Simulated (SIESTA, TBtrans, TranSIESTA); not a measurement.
## 4 layers of NaCl(001) between Na(100) leads: electron transport

Aim: the current through 4 layers of NaCl(001) between Na(100) leads as the bias grows, with the potential solved under bias. The current runs along the third cell vector; the first and last atoms are layers of the leads.

Calculated with SIESTA 5.4.2, TranSIESTA 5.4.2 and TBtrans 5.4.2; PBE, numerical atomic orbitals (DZP), PseudoDojo norm-conserving files converted to PSML; Green functions with half-infinite leads, in the first sound run; inputs show where later runs differ.

### 1. Set-up

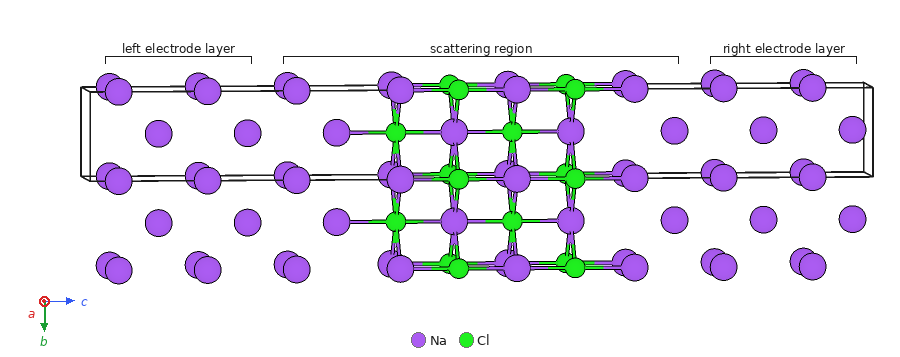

The starting structure, seen from the side, with the c axis across the page (sodium purple, chlorine green). 1×2×1 cells are drawn. Some periodic images of atoms are drawn too.

The cell holds 20 atoms: 16 Na and 4 Cl. Its edges and angles: a = 4.200 Å, b = 4.200 Å, c = 36.950 Å, α = 90.0°, β = 90.0°, γ = 90.0°. Regions: left electrode layer, 4 atoms (4 Na); scattering region, 12 atoms (8 Na and 4 Cl); right electrode layer, 4 atoms (4 Na). The structure's axis is c.

Coordinates:

```cif
data_structure
_symmetry_space_group_name_H-M 'P 1'
_symmetry_Int_Tables_number 1
_cell_length_a 4.2000
_cell_length_b 4.2000
_cell_length_c 36.9500
_cell_angle_alpha 90.000
_cell_angle_beta 90.000
_cell_angle_gamma 90.000
_cell_volume 651.80
loop_
_atom_site_label
_atom_site_type_symbol
_atom_site_fract_x
_atom_site_fract_y
_atom_site_fract_z
_atom_site_occupancy
Na1 Na 0.00000 0.00000 0.02842 1
Na2 Na 0.50000 0.50000 0.08525 1
Na3 Na 0.00000 0.00000 0.14208 1
Na4 Na 0.50000 0.50000 0.19892 1
Na5 Na 0.00000 0.00000 0.25575 1
Na6 Na 0.50000 0.50000 0.31258 1
Cl7 Cl 0.50000 0.50000 0.38836 1
Na8 Na 0.00000 0.00000 0.38836 1
Cl9 Cl 0.00000 0.00000 0.46279 1
Na10 Na 0.50000 0.50000 0.46279 1
Cl11 Cl 0.50000 0.50000 0.53721 1
Na12 Na 0.00000 0.00000 0.53721 1
Cl13 Cl 0.00000 0.00000 0.61164 1
Na14 Na 0.50000 0.50000 0.61164 1
Na15 Na 0.00000 0.00000 0.68742 1
Na16 Na 0.50000 0.50000 0.74425 1
Na17 Na 0.00000 0.00000 0.80108 1
Na18 Na 0.50000 0.50000 0.85792 1
Na19 Na 0.00000 0.00000 0.91475 1
Na20 Na 0.50000 0.50000 0.97158 1
```

### 2. One principal layer of the lead

The half-infinite leads enter through self-energies, which come from the Hamiltonian of one bulk principal layer. This run also gives the lead's Fermi level, to which the junction is matched.

Input file ELEC.fdf:

```
SystemLabel ELEC
NumberOfAtoms 4
NumberOfSpecies 2
%block ChemicalSpeciesLabel
  1 11 Na
  2 17 Cl
%endblock ChemicalSpeciesLabel
LatticeConstant 1.0 Ang
%block LatticeVectors
  4.200000 0.000000 0.000000
  0.000000 4.200000 0.000000
  0.000000 0.000000 8.400000
%endblock LatticeVectors
AtomicCoordinatesFormat Ang
%block AtomicCoordinatesAndAtomicSpecies
  0.000000 0.000000 1.050000 1
  2.100000 2.100000 3.150000 1
  0.000000 0.000000 5.250000 1
  2.100000 2.100000 7.350000 1
%endblock AtomicCoordinatesAndAtomicSpecies
XC.Functional GGA
XC.Authors PBE
PAO.BasisSize DZP
PAO.EnergyShift 0.01 Ry
PAO.SplitNorm 0.15
Mesh.Cutoff 300 Ry
ElectronicTemperature 300 K
Spin non-polarized
MaxSCFIterations 200
SCF.MustConverge true
SCF.DM.Tolerance 0.0001
SCF.H.Tolerance 0.001 eV
SCF.Mixer.Method Pulay
SCF.Mixer.Weight 0.05
SCF.Mixer.History 10
WriteMullikenPop 1
%block kgrid.MonkhorstPack
  6 0 0 0.0
  0 6 0 0.0
  0 0 12 0.0
%endblock kgrid.MonkhorstPack
Diag.ParallelOverK true
TS.HS.Save true
TS.DE.Save true
```

Command:

```console
$ OMP_NUM_THREADS=1 mpirun -n 4 siesta ELEC.fdf > main.lead.out
```

What it wrote:

```text
[set-up: chosen lines alone; mixer, timer, moment and ruler lines and repeats of a warning are left out throughout]
                           *  WELCOME TO SIESTA  *
reinit: Reading from file ELEC.fdf
reinit: System Label: ELEC
Semicore shell(s) with  8 electrons included in the valence for Na
%block PAO.Basis                 # Define Basis set
# WARNING: This information might be incomplete!
Na                    4                    # Species label, number of l-shells
 n=2   0   1                         # n, l, Nzeta
   2.609
   1.000
 n=3   0   2                         # n, l, Nzeta
   8.808      6.635
   1.000      1.000
 n=2   1   1                         # n, l, Nzeta
   3.003
   1.000
 n=3   1   1                         # n, l, Nzeta
   8.808
   1.000
Cl                    2                    # Species label, number of l-shells
 n=3   0   2                         # n, l, Nzeta
   4.114      2.819
   1.000      1.000
 n=3   1   2 P   1                   # n, l, Nzeta, Polarization, NzetaPol
   5.047      3.483
   1.000      1.000
%endblock PAO.Basis
siesta: System type = bulk
initatomlists: Number of atoms, orbitals, and projectors:      4    36    32
redata: Spin configuration                          = none
redata: Mesh Cutoff                                 =   300.0000 Ry
redata: Max. number of SCF Iter                     =      200
Total number of electrons:    36.000000
siesta: k-grid: Number of k-points = 240
Attempting to read DM from file... Failed...
InitMesh: MESH = 48 x 48 x 90 = 207360
InitMesh: Mesh cutoff (required, used) =   300.000   317.270 Ry
[...]
iscf     Eharris(eV)        E_KS(eV)     FreeEng(eV)     dDmax    Ef(eV) dHmax(eV)
   scf:    1    -4973.527368    -4972.936171    -4972.940060  0.516021 -3.131118  2.256801
   scf:    2    -4972.955345    -4972.945782    -4972.949670  0.003438 -3.136798  2.122472
   scf:    3    -4973.076356    -4973.016328    -4973.020191  0.051771 -3.224904  0.020472
   scf:    4    -4973.013984    -4973.015243    -4973.019104  0.006917 -3.240464  0.271892
   scf:    5    -4973.017264    -4973.016332    -4973.020196  0.006390 -3.230951  0.001080
mix: Pulay -- inversion failed, > SVD [rank/size] 2 / 4
   scf:    6    -4973.016332    -4973.016332    -4973.020196  0.000025 -3.230915  0.000013
SCF Convergence by DM+H criterion
max |DM_out - DM_in|         :     0.0000253304
max |H_out - H_in|      (eV) :     0.0000133123
SCF cycle converged after 6 iterations
[...]
siesta: E_KS(eV) =            -4973.0163
[...]
Max    0.059264    constrained
[...]
siesta: Final energy (eV):
siesta:  Band Struct. =   -1141.800283
siesta:       Kinetic =    3028.191875
siesta:       Hartree =    2211.904752
siesta:         Edftu =       0.000000
siesta:       Eso     =       0.000000
siesta:    Ext. field =       0.000000
siesta:         Exch. =    -706.316327
siesta:         Corr. =     -40.372145
siesta:     Bulk bias =       0.000000
siesta:   Exch.-corr. =    -746.688472
siesta:  Ion-electron =   -7624.944816
siesta:       Ion-ion =   -1841.479672
siesta:       Ekinion =       0.000000
siesta: D3 dispersion =       0.000000
siesta:         Total =   -4973.016332
siesta:         Fermi =      -3.230915
siesta: Atomic forces (eV/Ang):
siesta:      1    0.000000   -0.000000   -0.059264
siesta:      2    0.000000    0.000000    0.059264
siesta:      3   -0.000000    0.000000   -0.059264
siesta:      4    0.000000   -0.000000    0.059264
siesta: ----------------------------------------
siesta:    Tot    0.000000   -0.000000   -0.000000
[...]
WARNING: BASIS_ENTHALPY and BASIS_HARRIS_ENTHALPY files are deprecated. They will be removed in future releases.
[...]
Mulliken Atomic Populations:
Atom #   charge [q] valence [e]  Species
     1    -0.000000    9.000000  Na
     2    -0.000000    9.000000  Na
     3     0.000000    9.000000  Na
     4     0.000000    9.000000  Na
--------------------
 Total     0.000000
[...]
Job completed
Job completed
```

Wall time 3.2 s (4 MPI ranks of Arm Neoverse V2, shared host); peak memory 0.72 GiB.

This step gave:

- free energy: -4973.0202 eV
- Fermi energy: -3.231 eV
- orbitals: 36
- largest coupling past the next principal layer: 0 eV

SIESTA lists orbital radii in bohr. The longest on the lead's atoms, 8.81 bohr, is 4.66 Å, so two such orbitals overlap up to 9.32 Å; the nearest atoms of layers two apart are 10.91 Å apart. The projectors of the pseudopotentials let the Hamiltonian reach a little farther than the overlap.

A principal layer may touch only the next one. The stored Hamiltonian has no element past the next layer.

(Continued in part 2 of 3.)

[Logs are printed without paths, hosts, clocks, repeated set-up lines and the standing remarks that a program may print on its own settings, such as how far it seeks lower states.]

[Hosts, paths, dates, database ids (printed as entryN), source tags and the programs' standing remarks are cut or masked in the printed files.]

[The hand estimate by Mott's formula is printed only where it lies within 25 % of the full integral.]
